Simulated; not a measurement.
Run report: RbAcSe$_{2}$, single-point calculation

System: RbAcSe$_{2}$ (R-3m, 4 atoms in the cell).
Method: DFT, PBE, plane waves, PAW, no spin polarisation.

The structure was built on a prototype by a generator; it need not be a known phase. Some settings of this run were made unusual or wrong on purpose. Figures and captions count atoms from 1; the log counts them from 0 in places.

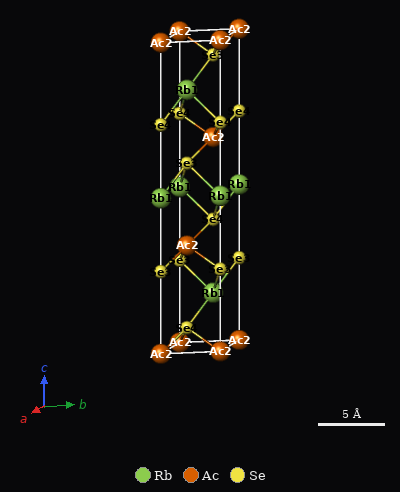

Figure 1. The input geometry (ball-and-stick view of the cell 3 times as large as that of the calculation, set on its symmetry axes, seen slightly off an axis; atoms are numbered from 1 in the order of the input). Near neighbours in the crystal (not all of them lie inside the picture): Rb has 6 Se at 3.55 Å; Ac has 6 Se at 3.14 Å; Se has 3 Ac at 3.14 Å and 3 Rb at 3.55 Å.

The input:
```yaml
crystal:
  lattice:
    - [2.307551594188, 1.33226553409, 8.037788873997]
    - [-2.307551594188, 1.33226553409, 8.037788873997]
    - [0.0, -2.66453106813, 8.037788874006]
  atoms:
    - { symbol: Rb, position: [0.5, 0.5, 0.5] }
    - { symbol: Ac, position: [0.0, 0.0, 0.0] }
    - { symbol: Se, position: [0.2642115202, 0.2642115202, 0.2642115202] }
    - { symbol: Se, position: [0.7357884798, 0.7357884798, 0.7357884798] }
basis:
  ecutwfc: 30
  ecutrho_ratio: 5
kpoints:
  mp_grid: { grid: [6, 6, 6] }
hamiltonian:
  xc: pbe
scf:
  occupations: { method: gaussian, width: 0.05 }
  max_iter: 100
output:
  forces: true
  stress: true
```

Run as:
```bash
dft run input.yaml --threads 2 --pin off --max-ram 3072MiB --backend cpu --events-out ev --progress --plain --runs-dir out
```

Output:
```
Warning: basis.ecutwfc = 30 eV is below the records' recommended 590 eV, and the density's cutoff is lower with it unless basis.ecutrho_ratio is high enough to keep the records' density cutoff: compare with a run at a higher cutoff
Warning: basis.ecutrho_ratio = 5 (ecutrho = 150 eV) is below the records' recommended 2950 eV
basis.fft_grid_basis auto: the FFT boxes are laid along the combinations [[1, 0, -1], [0, 1, -1], [0, 0, 1]] of the cell's own vectors, 4.615, 4.615 and 8.468 Å long. The dense box has 15×15×18 points. Along the cell's own vectors, as sized, it would have 18×18×18, 1.44 times as many. Of the 12 symmetry operations that the crystal satisfies within crystal.symmetry.tolerance (time reversal apart; of a slab, those that keep its plane) the dense box along the cell's own vectors carries 12, and the one as laid loses 8 of those. basis.fft_grid_basis: typed keeps the cell's own vectors: state it where this run's energies or levels are differenced outside the engine with another run's, or held beside a run that keeps those vectors.
Engine: dft, aarch64-unknown-linux-gnu
Pseudopotentials: kind: paw
Pseudopotential: Rb, paw, valence charge 9, recommended cutoff 420 eV (normal), Rb.paw
Pseudopotential: Ac, paw, valence charge 21, recommended cutoff 590 eV (normal), Ac.paw
Pseudopotential: Se, paw, valence charge 16, recommended cutoff 420 eV (normal), Se.paw
Functional definition: PBE
  parameter kappa = 0.804
  parameter beta = 0.06672455060314922
  exchange = pbe_x(kappa = kappa, mu = beta*pi^2/3)
  correlation = pbe_c(beta = beta)
Crystal: 4 atoms, lattice volume = 148.262 Å³
Basis set: ecut = 30 eV, 49 PW (Γ), FFT grids on a1−a3, a2−a3, a3, exchange–correlation on 30×30×36 points (8 copies of the dense FFT grid, shifted against one another)
Bands: 36, of which v1, the nominal top of the filled ones, is band 31 counted from 1 (30 counted from 0)
Symmetry: 12 space group operations
Space group: R-3m (ITA 166), of the structure as read, at distance tolerance 5.3e-5 Å
k-points: 32 of 216
Non-local potential: Rb, projectors of the file, l = 0: 3, l = 1: 2, l = 2: 2
Non-local potential: Ac, projectors of the file, l = 0: 3, l = 1: 3, l = 2: 3, l = 3: 3
Non-local potential: Se, projectors of the file, l = 0: 2, l = 1: 2, l = 2: 3, l = 3: 1
PAW form: soft (Blöchl's): semilocal exchange-correlation on the pseudo side does not see the compensation charge
PAW one-centre angular grid: Rb, 110 points (default); XC on 64 Gauss nodes
PAW one-centre angular grid: Ac, 590 points (default); XC on 64 Gauss nodes
PAW one-centre angular grid: Se, 590 points (default); XC on 64 Gauss nodes
Initial density: superposition of atomic densities (chi_scale 0.1, normalization cell, long waves kept (reshape's long-wave potential 0.03 eV rms))
Initial wavefunctions: pseudopotential atomic-orbital guess
Functional: x = pbe(κ = 0.804, μ = 0.2195149727645171), c = pbe(β = 0.06672455060314922)
SCF iter   1: F=—  HF=-27991.198861 eV  |F-HF|=—  |Δ(HF+E_count)|=         —  Δρ=1.51e0  dr2=3.75e3  ethr=3.10e-3  ⟨swp⟩=1.0  Hψ=1758  notcnv=0
preconditioner: auto → LDOS  [metal: Δε(μ)=0.009 eV  Ē_g=10.622 eV  σ=0.050 eV  W_gap=0.10  n_scr=30 (ndim 8)  ℏωp=23.2 eV  f_vac=0.347  D(μ)=3.59/eV (n_scr^D=28)  β→1.0]
SCF iter   2: F=—  HF=-24416.378301 eV  |F-HF|=—  |Δ(HF+E_count)|=    3.57e3  Δρ=2.53e-1  dr2=2.01e2  ethr=3.10e-3  ⟨swp⟩=4.7  Hψ=5093  notcnv=0  defer=20
SCF iter   3: F=—  HF=-24267.922623 eV  |F-HF|=—  |Δ(HF+E_count)|=    1.48e2  Δρ=3.15e-2  dr2=1.13e1  ethr=3.10e-3  ⟨swp⟩=4.8  Hψ=3101  notcnv=0  defer=25
SCF iter   4: F=—  HF=-24263.678601 eV  |F-HF|=—  |Δ(HF+E_count)|=    4.24e0  Δρ=1.08e-2  dr2=4.83e-1  ethr=3.10e-3  ⟨swp⟩=4.9  Hψ=2643  notcnv=0  defer=27
SCF iter   5: F=—  HF=-24263.511001 eV  |F-HF|=—  |Δ(HF+E_count)|=   1.68e-1  Δρ=1.56e-3  dr2=2.77e-2  ethr=7.79e-4  ⟨swp⟩=2.9  Hψ=1948  notcnv=0  defer=26
SCF iter   6: F=—  HF=-24263.503629 eV  |F-HF|=—  |Δ(HF+E_count)|=   7.37e-3  Δρ=3.16e-4  dr2=1.34e-3  ethr=4.47e-5  ⟨swp⟩=2.2  Hψ=1580  notcnv=0  defer=26
SCF iter   7: F=—  HF=-24263.503257 eV  |F-HF|=—  |Δ(HF+E_count)|=   3.71e-4  Δρ=5.42e-5  dr2=4.13e-5  ethr=2.16e-6  ⟨swp⟩=2.2  Hψ=1502  notcnv=0  defer=26
SCF iter   8: F=—  HF=-24261.715698 eV  |F-HF|=—  |Δ(HF+E_count)|=    1.79e0  Δρ=9.27e-5  dr2=2.86e-5  ethr=6.65e-8  ⟨swp⟩=3.2  Hψ=2576  notcnv=0  defer=26
SCF iter   9: F=—  HF=-24261.715696 eV  |F-HF|=—  |Δ(HF+E_count)|=   1.79e-6  Δρ=8.35e-5  dr2=2.33e-5  ethr=4.60e-8  ⟨swp⟩=1.0  Hψ=1128  notcnv=0  defer=26
SCF iter  10: F=—  HF=-24261.715689 eV  |F-HF|=—  |Δ(HF+E_count)|=   7.31e-6  Δρ=1.93e-5  dr2=1.23e-6  ethr=3.76e-8  ⟨swp⟩=2.1  Hψ=1632  notcnv=0  defer=26
SCF iter  11: F=-24261.715688 eV  HF=-24261.715688 eV  |F-HF|=8.75e-9  |Δ(HF+E_count)|=   4.00e-7  Δρ=2.06e-6  dr2=1.47e-8  ethr=2.39e-10  ⟨swp⟩=4.3  Hψ=3329  notcnv=0
Mixer restart at iter 11: flushing history
SCF iter  12: F=—  HF=-24261.717891 eV  |F-HF|=—  |Δ(HF+E_count)|=   2.20e-3  Δρ=3.45e-4  dr2=7.95e-4  ethr=2.38e-11  ⟨swp⟩=1.0  Hψ=1758  notcnv=0
SCF iter  13: F=—  HF=-24261.717670 eV  |F-HF|=—  |Δ(HF+E_count)|=   2.21e-4  Δρ=1.47e-4  dr2=1.54e-4  ethr=2.38e-11  ⟨swp⟩=4.8  Hψ=3897  notcnv=0
SCF iter  14: F=—  HF=-24261.717625 eV  |F-HF|=—  |Δ(HF+E_count)|=   4.48e-5  Δρ=2.64e-5  dr2=6.59e-6  ethr=2.38e-11  ⟨swp⟩=4.9  Hψ=3469  notcnv=0
SCF iter  15: F=—  HF=-24261.717623 eV  |F-HF|=—  |Δ(HF+E_count)|=   2.25e-6  Δρ=7.68e-6  dr2=4.11e-7  ethr=2.38e-11  ⟨swp⟩=3.8  Hψ=2691  notcnv=0
SCF iter  16: F=-24261.717623 eV  HF=-24261.717623 eV  |F-HF|=5.37e-9  |Δ(HF+E_count)|=   1.68e-7  Δρ=9.69e-7  dr2=6.42e-9  ethr=2.38e-11  ⟨swp⟩=5.4  Hψ=3713  notcnv=0
SCF 1 converged in 16 iterations: F = -24261.717623 eV  dr2 = 6.42e-9
  greatest PAW one-centre occupation: 0.926 electrons in one spin orbital (limit 2), on the Se atom at site 3 (counted from 0), in its partial waves of l = 0
SCF converged after 16 iterations
the SCF continued from solved bands 1 time: it had met the step criteria, and a check or a search after that, or one behind its result, did not accept the state (scf_continued_from_solved_bands); the iterations above count all of it, but for earlier runs of one resumed from a density
Free energy (F): -24261.717623 eV
Harris-Foulkes:  -24261.717623 eV  (|F-HF|=5.37e-9)
Internal energy: -24261.716169 eV  (E = F + TS)
E sigma→0 (E₀):  -24261.716896 eV
Entropy (-TS):   -0.001454 eV (-0.364 meV/atom)
Fermi energy:    25.905660 eV
--- Per-component energies (eV) ---
  E_band       = -307.484422
  E_kinetic    = 1032.611424
  E_local      = -1710.646964  (includes V_loc(G=0)·N_el)
  E_nonlocal   = 109.192616
  E_hartree    = 533.863918
  E_xc         = -1167.222097
  E_vxc        = -847.990662  (∫ρ·V_xc dr)
  E_paw        = -17455.734071  (= ΣΔE_a)
  E_vpaw       = -21.029124  (= ΣTr[D̂ρ^β])
  E_aug_tail   = 62.653236  (compensation charges beyond the density's cutoff)
  E_ewald      = -5666.434229
  E_smearing   = -0.001454  (= −TS)
  E_closure    = 0.000000  (closes the sum)
  Σ components = -24261.717623   (vs F -24261.717623, Δ=0.00e0)
--- Forces (eV/Å), atoms counted from 1 ---
  atom   1  Rb     0.00000000     0.00000000     0.00000000
  atom   2  Ac     0.00000000     0.00000000     0.00000000
  atom   3  Se     0.00000000    -0.00000000   -28.06724350
  atom   4  Se     0.00000000     0.00000000    28.06724350
  max |Σ_I F_I| component: 7.11e-15 eV/Å
--- Stress (GPa, compression-positive) ---
    -1611.811907       0.000000       0.000000
        0.000000   -1611.811907      -0.000000
       -0.000000      -0.000000   -1664.432702
  P = ⅓ Tr σ = -1629.3522 GPa (-16293.522 kbar)
--- Band table (eV; the first three rows and the last of 32) ---
  k-point 0: bands = ["-100.5520", "-64.9632", "-58.3643", "-30.1415", "-27.3492", "-27.3492", "-12.6845", "-11.1722", "-11.1722", "-11.1244", "-9.3852", "-7.4630", "-7.4630", "10.6409", "10.6409", "11.0174", "11.3933", "11.3933", "13.0093", "15.9966", "17.9276", "17.9276", "19.3375", "19.3375", "21.3193", "21.8271", "22.6168", "22.6168", "25.5320", "25.5320", "26.3226", "27.9863", "28.4141", "29.5108", "29.7409", "29.7409"]
  k-point 1: bands = ["-102.1308", "-63.3566", "-62.6239", "-32.0512", "-29.7535", "-28.4825", "-13.7687", "-11.4195", "-10.7997", "-10.5848", "-9.6166", "-8.9867", "-8.4111", "5.3693", "7.6864", "10.1465", "10.9112", "11.4604", "11.8335", "15.9422", "16.3122", "16.8124", "18.4941", "18.9424", "20.9703", "20.9920", "22.1767", "22.2713", "22.6054", "23.1869", "24.5331", "27.8049", "29.0158", "29.1189", "29.4477", "29.8427"]
  k-point 2: bands = ["-102.4616", "-66.4726", "-61.4139", "-35.7871", "-29.8471", "-27.7892", "-14.9435", "-11.9587", "-11.6484", "-11.3515", "-10.2613", "-8.3912", "-7.7079", "4.8936", "7.3267", "9.1645", "10.2673", "10.6971", "11.1478", "15.4667", "16.6281", "16.9245", "18.1730", "18.7952", "19.6585", "20.4488", "20.9636", "21.3196", "22.3895", "23.2623", "27.0226", "27.3647", "27.5616", "28.2101", "28.6707", "30.1667"]
  k-point 31: bands = ["-104.3625", "-67.9926", "-63.8540", "-33.9505", "-33.9505", "-33.3222", "-18.3325", "-12.8925", "-11.5161", "-11.5161", "-10.8210", "-10.8210", "-5.4452", "2.7146", "2.7146", "6.1831", "7.6059", "10.9555", "10.9555", "13.7660", "16.4360", "16.9196", "16.9196", "18.7807", "18.7807", "20.2875", "20.2875", "20.3916", "21.8044", "21.8044", "25.8108", "25.8259", "26.5010", "28.8691", "28.8691", "28.9804"]
```

What the run reported:

```tsv
quantity	value
outcome	converged
space group (tolerance 0.01 Å)	R-3m (166)
electrons treated	62
free energy	−24261.7176 eV
Fermi energy	25.906 eV
pressure	−1629.35 GPa
largest force (length of the vector)	28.067 eV/Å
hardware	2 threads of Arm Neoverse V1, 24 GiB of memory available, shared host
wall time	1.1 s (CPU time 1.9 s)
peak memory	0.27 GiB
```

Diagnosis:

A setting was made wrong on purpose: a cutoff far too low (`basis.ecutwfc`). The plane-wave basis is far from complete, so energies, forces and above all the stress are wrong. The run converged all the same; its numbers are those of the faulty input and shouldn't be used. The program warns: the cutoff is below the recommended one.
